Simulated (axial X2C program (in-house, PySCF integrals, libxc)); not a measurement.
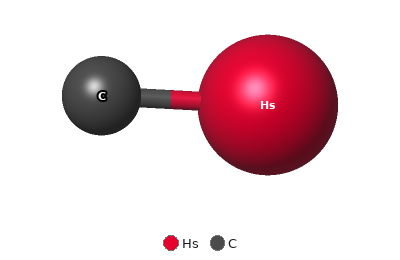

Figure 1. The molecule at the reference distance of 1.777 Å.

Run report: HsC⁺, relativistic diatomic calculation

HsC⁺, single determinant with M_S = 1/2 and |Λ| = 0 (not the lowest found). Computed at this level: PBE0, spin-free X2C-1e, Hs dyall-cv3z, C dyall-v3z (cores contracted) (axial X2C program (in-house, PySCF integrals, libxc)).

## Key numbers

- outcome: converged
- largest ⟨S²⟩ along the curve: 2.15
- hardware: 1 thread of Arm Neoverse V1, 24 GiB of memory available, shared host
- wall time: 5.9 s

## Remarks

⟨S²⟩ reaches 2.15 where a pure state of this multiplicity has 0.75, so the determinant is spin-contaminated. Limits: 5 of the 10 points asked for were kept.

## The input
```
{"zs": [108, 6], "q": 1, "bas": ["dyall-cv3z", "dyall-v3z"], "levels": ["PBE0", "HF", "PW91"], "cc": true, "r0": 1.92, "thr": -2.0, "nmax": 90, "npts": 10, "nst": 2, "ntry": 6}
```

The line is the task of a batch: nuclear charges, charge, bases, the levels to run, a first guess of the distance and further settings. This report covers PBE0 without spin-orbit coupling. The log is that of the reference distance 1.777 Å, started from orbitals converged before.

Launched within a batch (the task file carries these settings):
```bash
python <driver script> task.json out
```

## Log
```
spin-free X2C-1e  PBE0
basis functions 263  fitting functions 1197  grid points 5078
iter        total energy     max residual
   1     -42653.318507324     2.11e-05
   2     -42653.318507353     1.48e-05
   3     -42653.318507358     1.41e-05
   4     -42653.318507365     1.13e-05
   5     -42653.318507368     2.09e-06
   6     -42653.318507368     1.55e-06
converged
one-electron -57837.03079932  Coulomb 15661.21730800  exact exchange -164.34831779  xc functional -506.12621580  nuclear repulsion 192.96951754
```

## The points of the curve

| R (Å) | E (hartree) | dipole (D; origin at the first atom, positive when the second is positive) | highest filled (eV) | lowest empty (eV) |
| --- | --- | --- | --- | --- |
| 1.670 | −42653.318840 | 0.13 | −14.03 | −12.06 |
| 1.724 | −42653.321532 | 0.30 | −13.98 | −12.11 |
| 1.777 | −42653.318507 | 0.46 | −13.93 | −12.15 |
| 1.839 | −42653.309918 | 0.65 | −13.89 | −12.19 |
| 1.901 | −42653.297844 | 0.81 | −13.85 | −12.22 |

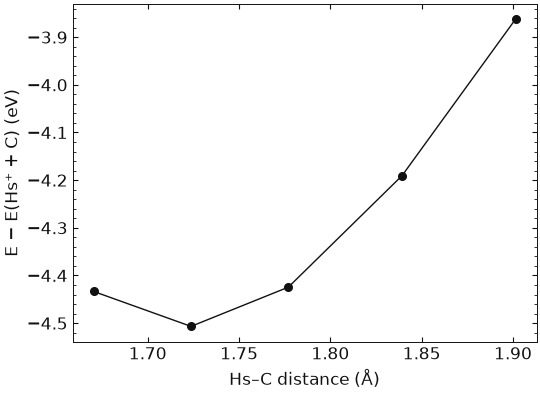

Figure 2. Energy at 5 bond lengths, for one set of occupations held fixed; the line joins the points. The lowest point is at 1.72 Å; the points are too few or too rough near it for spectroscopic constants. The lowest point lies 4.51 eV below Hs⁺ + C.

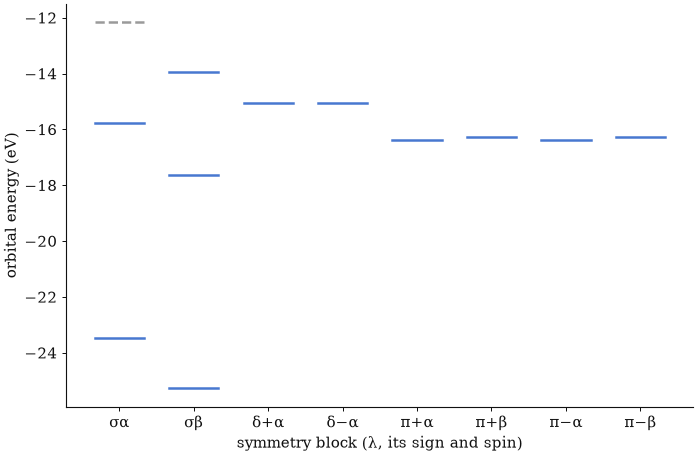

Figure 3. Orbital energies near the frontier at 1.78 Å, filled (solid) and empty (dashed); a label such as π−α means λ = −1 and α spin. The highest filled orbital (σβ; 54 % Hs s, 32 % Hs d) lies at −13.93 eV, the lowest empty one (σα; 38 % C p, 18 % Hs p) at −12.15 eV.
